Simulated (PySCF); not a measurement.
Consider C$_{3}$F$_{5}$N$_{2}$O$_{2}$S (charge −1).

The calculation's input:

```
{"job": {"kind": "nmr", "xc": "PBE0", "basis": "pcSseg-1"}, "charge": -1, "multiplicity": 1}
N     -3.423503     0.187462    -1.675026
C     -2.735173    -0.230594    -0.847619
N     -2.049417    -0.831554     0.063269
S     -0.867596    -0.175337     0.827539
O     -0.881792     1.254496     0.992897
O     -0.487113    -0.973799     1.955403
C      0.665228    -0.399943    -0.332312
F      0.363979    -0.114290    -1.622518
F      1.095377    -1.685053    -0.318285
C      1.788930     0.517083     0.126375
F      1.940373     0.507121     1.447888
F      2.996188     0.168497    -0.380510
F      1.590131     1.776397    -0.254830
```

Launched as:

```sh
OMP_NUM_THREADS=1 python probes_run.py task.json out
```

Geometry: GFN2-xTB.

Theory: PBE0/pcSseg-1, SCF density, gas phase, non-relativistic in PySCF.

What will maps of the electron density and electron localisation function show?

C–F (1.35 Å): ρ is about 2.3 e/Å³ halfway, with its minimum of 1.9 e/Å³ about 0.5 Å from C; the ELF peaks at about 0.85 between the atoms: a shared but strongly polarised pair.
C–C (1.52 Å): the density is about 1.9 e/Å³ at the midpoint; the ELF peaks at about 1 between the atoms, as expected for a shared electron pair.

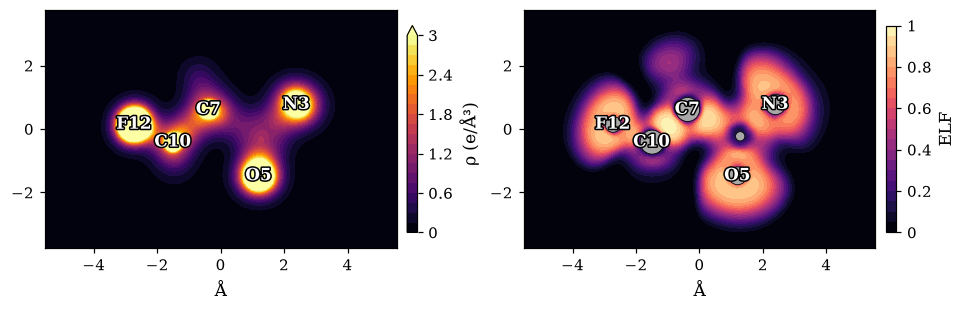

Computed electron density and electron localisation function on the plane of atoms C7, C10 and F12, in this order. Grey discs cover the atomic cores in the ELF map. 

Time and hardware: the PBE0/pcSseg-1 NMR shielding run behind this (13 atoms in its input) took 3.2 min of wall time on one thread (processor not recorded).
